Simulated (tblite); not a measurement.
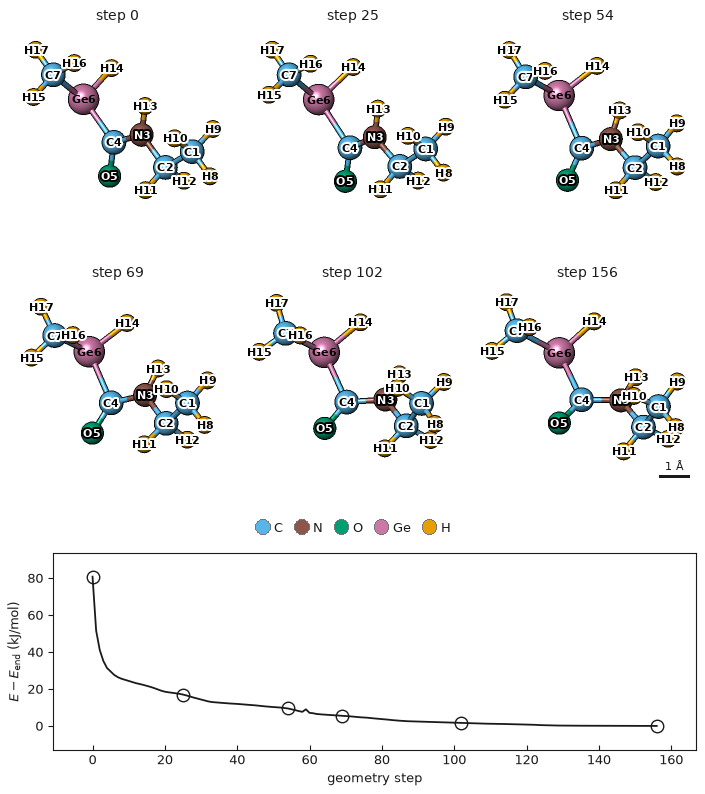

Frames of a relaxation of C4H10GeNO (multiplicity 2), marked on the history of the run. A ball-and-stick model, seen from a free direction.

Computed with GFN2-xTB geometry optimisation, gas phase in tblite 0.8.0. 

What happens along the run?

Over 156 geometry steps the energy falls by 80.8 kJ/mol. O5 moves most after the best rigid fit: 1.68 Å. Largest moves by element: O 1.68 Å, H 1.53 Å, N 0.65 Å, C 0.50 Å, Ge 0.26 Å. Among the contacts that change: C4–Ge6 1.920 → 2.068 Å, N3–C4 1.426 → 1.332 Å, Ge6–H14 1.548 → 1.614 Å, Ge6–C7 1.950 → 2.013 Å. Bond angles that change, for instance: C4–Ge6–H14 109.9° → 98.3°, C7–Ge6–H14 109.2° → 99.7°, C4–Ge6–C7 109.0° → 103.3°. Among other motions, groups turn about C4–Ge6 by about 85°, C2–N3 by about 70°. Cost: 1.6 s on 1 thread of Arm Neoverse N1, with other jobs on the host. From step 0 to 25: H14 moves most (0.57 Å), energy −63.8 kJ/mol. From step 25 to 54: O5 moves most (0.49 Å), energy −7.53 kJ/mol. From step 54 to 69: H13 moves most (0.45 Å), energy −3.99 kJ/mol. From step 69 to 102: O5 moves most (0.50 Å), energy −3.91 kJ/mol. From step 102 to 156: O5 moves most (0.41 Å), energy −1.56 kJ/mol.
